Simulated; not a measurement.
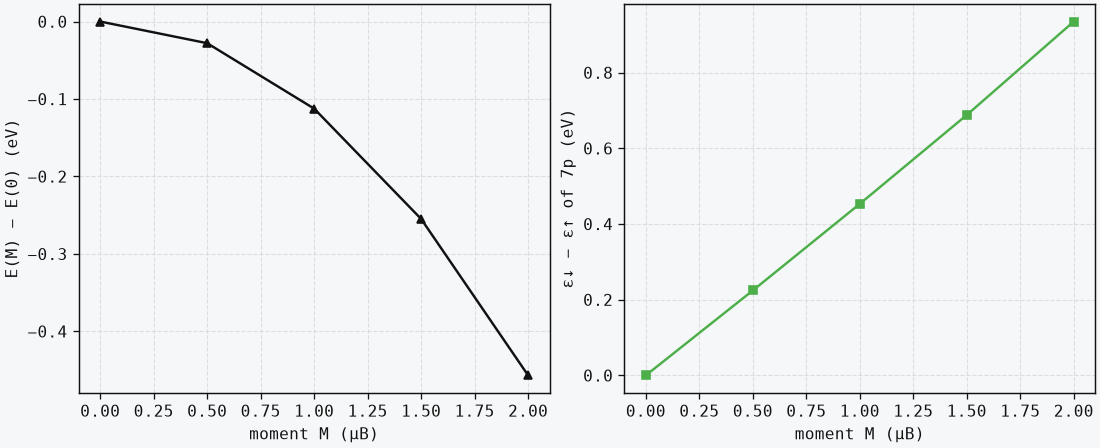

For Fl in [Rn] 5f14 6d10 7s2 7p2, the spin moment of the 7p shell is fixed at a series of values. Level of theory: scalar-relativistic Kohn-Sham, LDA (Slater exchange, Perdew-Wang correlation), spin-polarised, spherical densities, finite nucleus. Computed with the in-house radial solver. The plot shows the energy and the exchange splitting.

**What is the spin-polarisation energy, and which exchange integral follows?**

The energy falls with the moment, to −0.457 eV at M = 2 μB, the largest moment run, in line with Hund's first rule (at fractional spins the functional's fractional-spin error adds to the fall). A fit E = −I M²/4 gives an exchange integral I of about 0.46 eV, and the exchange splitting grows nearly in proportion to M, to 0.935 eV (0.47 eV per μB).

Cost: 5 timed runs behind this needed 0.49 to 0.5 s of wall time each (median 0.49 s), on one thread (processor not recorded).
